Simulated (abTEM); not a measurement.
# Simulated microscope pictures of Ni₃Ge along [001]

Ni₃Ge, cubic, space group Pm3̄m (No. 221); a = 3.586 Å. Multislice simulation (abTEM) with 200 keV electrons focused to a probe of 18 mrad half-angle, through 29 Å of crystal along [001], with the atoms at rest. The potential is that of free atoms plus the change by bonding from a density by PBE in GPAW (a 450 eV cutoff and 7 × 7 × 7 k-points). The annular bright-field detector collects from 9 to 18 mrad.

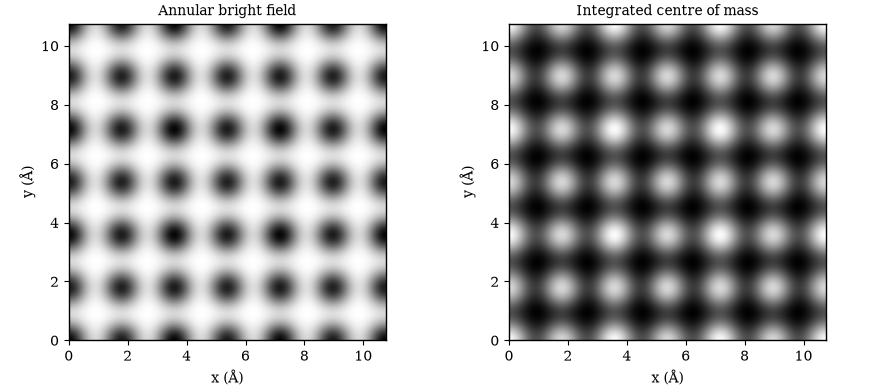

In the annular bright field atoms are dark: the Ge column lies about 32 % under the open gap and Ni about 30 %. The integrated centre-of-mass signal is built from the deflection of the beam and is bright on the atoms; here the Ge column is the brightest and Ni the faintest of the columns.

The run says nothing on whether this crystal structure is the stable one.

Cost of the run (abTEM, STEM image, Ni3Ge): 8.9 s of wall time on 1 thread of Arm Neoverse N1, shared host.
